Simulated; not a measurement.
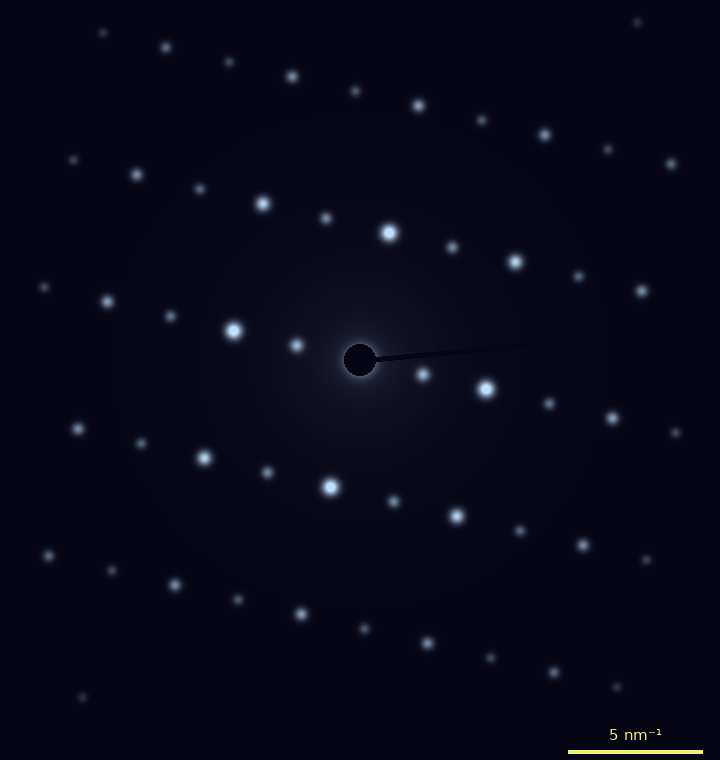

The pattern is a kinematic simulation for 200 kV electrons (no multiple scattering; isotropic B = 1 Å²).

Question: Read the repeat vectors of the pattern off the scale bar.

Answer: The spots form a rectangular net whose two shortest vectors correspond to d = 4.12 Å and 2.04 Å, 90.0° apart.

Question: What is the point symmetry of the pattern, intensities included?

Answer: 2mm. A zero-layer kinematic pattern is always centrosymmetric (Friedel's law).

Question: What was simulated?

Answer: This cannot be fixed from one zone alone; the pattern is [210] of ThSi2, space group P6/mmm (No. 191), a = 4.088 Å, c = 4.116 Å (hexagonal axes). The net vectors are 0 0 1 and 1 -2 0. Structure: coordinates from a relaxation at fixed volume with DFT PBEsol, scalar-relativistic, plane waves, PAW.

The PBEsol fixed-volume relaxation behind this (3 atoms in its input) needed 6.5 s on 4 threads (processor not recorded). The program was a development build.
